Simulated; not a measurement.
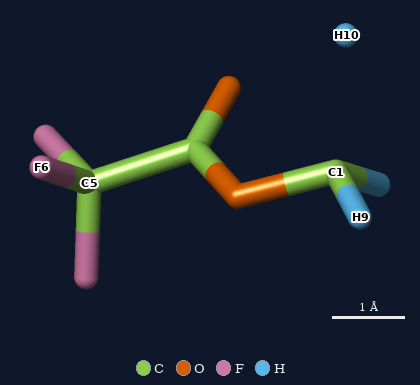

*The structure as given in the input (stick view, seen at a tilt; atoms are numbered from 1 in the order of the input). Sticks are drawn by distance; a stretched bond gets none, so the picture shows separate pieces.*

Bond lengths as drawn: C–C 1.54 Å, C–F 1.32 to 1.33 Å, C–H 1.09 Å and C–O 1.19 to 1.43 Å.

## Single-point calculation, with input and output: C$_{3}$H$_{3}$F$_{3}$O$_{2}$

C$_{3}$H$_{3}$F$_{3}$O$_{2}$, computed with CCSD(T)/6-31G*, RHF.

A bond length was changed on purpose from its optimised value.

### Input
```yaml
crystal:
  periodic: [false, false, false]
  atoms:
    - symbol: C
      position_ang: [0.183070, -1.670923, 0.984298]
    - symbol: O
      position_ang: [-0.755900, -0.599183, 0.861728]
    - symbol: C
      position_ang: [-0.833480, -0.052163, -0.336732]
    - symbol: O
      position_ang: [-0.211720, -0.356673, -1.308282]
    - symbol: C
      position_ang: [-1.878060, 1.085847, -0.320112]
    - symbol: F
      position_ang: [-1.523470, 2.030647, 0.551688]
    - symbol: F
      position_ang: [-1.979700, 1.634457, -1.517582]
    - symbol: F
      position_ang: [-3.074620, 0.617837, 0.036138]
    - symbol: H
      position_ang: [0.117620, -2.001083, 2.017328]
    - symbol: H
      position_ang: [1.992680, -1.035020, 0.570100]
    - symbol: H
      position_ang: [-0.079130, -2.479973, 0.302318]
basis:
  gaussian: {orbitals: 6-31G_st_-spherical.json}
correlation: {method: ccsd_t, frozen_orbitals: {C: 1, F: 1, H: 0, O: 1}}
accuracy: high
scf: {omitted_lower_state_checks: [cluster_reference, increment]}
```

Launch command:
```bash
dft run job.yaml --threads 1 --pin off --max-ram 3480MiB --events-out events.jsonl --progress --plain --runs-dir runs
```

### Log
```
Functional definition: HF
  name "HF"
  exchange = exact_x
  correlation = 0
these checks for a lower state are left out or cut short: cluster_reference, increment
2803 factors; integrals over basis functions are off by at most 9.5e-9 eV
mean field evaluation 1: about -15320.0023 eV, gradient 5.8e1 eV
mean field evaluation 2: about -15320.1299 eV, gradient 5.8e1 eV
mean field evaluation 4: about -15326.6198 eV, gradient 5.3e0 eV
mean field evaluation 8: about -15326.7247 eV, gradient 6.2e-1 eV
mean field evaluation 16: about -15326.7277 eV, gradient 1.5e-7 eV
mean field -15326.72773315 eV, -563.2468553641 hartree, gradient 1.2e-8 eV, S^2 0.000000; 0 other end points of the search recorded, 0 dependent functions left out; unrestricted orbitals would lower it
8 core orbitals not correlated: weight in the atoms' cores, before any rotation towards them, 1.000 or more for the frozen orbitals, at most 0.000 for the correlated occupied ones
reference -15326.72773315 eV, -563.2468553641 hartree; 24, 24 occupied and 86, 86 virtual orbitals, 2803 factors
second order -33.86831913 eV of doubles, -0.00000000 eV of singles
cycle   1  -33.52270955 eV  change    3.5e-1 eV  update   1.6e-1
cycle   2  -34.53930387 eV  change    -1.0e0 eV  update   5.6e-2
cycle   3  -34.85560243 eV  change   -3.2e-1 eV  update   3.0e-2
cycle   4  -34.83500019 eV  change    2.1e-2 eV  update   6.5e-3
cycle   5  -34.82917738 eV  change    5.8e-3 eV  update   2.4e-3
cycle   6  -34.83039357 eV  change   -1.2e-3 eV  update   8.9e-4
cycle   7  -34.82996981 eV  change    4.2e-4 eV  update   3.7e-4
cycle   8  -34.82967703 eV  change    2.9e-4 eV  update   1.6e-4
cycle   9  -34.82987966 eV  change   -2.0e-4 eV  update   5.8e-5
cycle  10  -34.82995489 eV  change   -7.5e-5 eV  update   2.4e-5
cycle  11  -34.82993098 eV  change    2.4e-5 eV  update   1.0e-5
cycle  12  -34.82993667 eV  change   -5.7e-6 eV  update   4.8e-6
cycle  13  -34.82993413 eV  change    2.5e-6 eV  update   2.1e-6
cycle  14  -34.82993288 eV  change    1.2e-6 eV  update   1.0e-6
cycle  15  -34.82993388 eV  change   -1.0e-6 eV  update   5.5e-7
cycle  16  -34.82993481 eV  change   -9.3e-7 eV  update   2.7e-7
cycle  17  -34.82993494 eV  change   -1.3e-7 eV  update   1.4e-7
cycle  18  -34.82993486 eV  change    7.4e-8 eV  update   6.8e-8
cycle  19  -34.82993488 eV  change   -1.5e-8 eV  update   4.1e-8
cycle  20  -34.82993330 eV  change    1.6e-6 eV  update   3.4e-7
cycle  21  -34.82993280 eV  change    5.0e-7 eV  update   1.4e-7
cycle  22  -34.82993251 eV  change    2.9e-7 eV  update   4.7e-8
cycle  23  -34.82993248 eV  change    3.1e-8 eV  update   1.4e-8
cycle  24  -34.82993248 eV  change  -9.8e-11 eV  update   4.7e-9
perturbative correction -1.06285105 eV, -0.0390590557 hartree
Total energy: -15362.62051668 eV, -564.5658908299 hartree
Checks for a lower state left out: cluster_reference, increment
```

### Summary

| quantity | value |
| --- | --- |
| outcome | converged |
| total energy | −564.565891 hartree |
| SCF energy | −563.246855 hartree |
| MP2 energy | −564.491493 hartree |
| CCSD energy | −564.526832 hartree |
| correlation energy | −1.319035 hartree |
| (T) correction | −0.039059 hartree |
| basis functions | 118 |
| T1 diagnostic | 0.016 |
| SCF solution under orbital rotations | stable within restricted orbitals |
| hardware | 1 thread of Arm Neoverse V1, 24 GiB of memory available, shared host |
| wall time | 3.7 min |
| peak memory | 1.4 GiB |
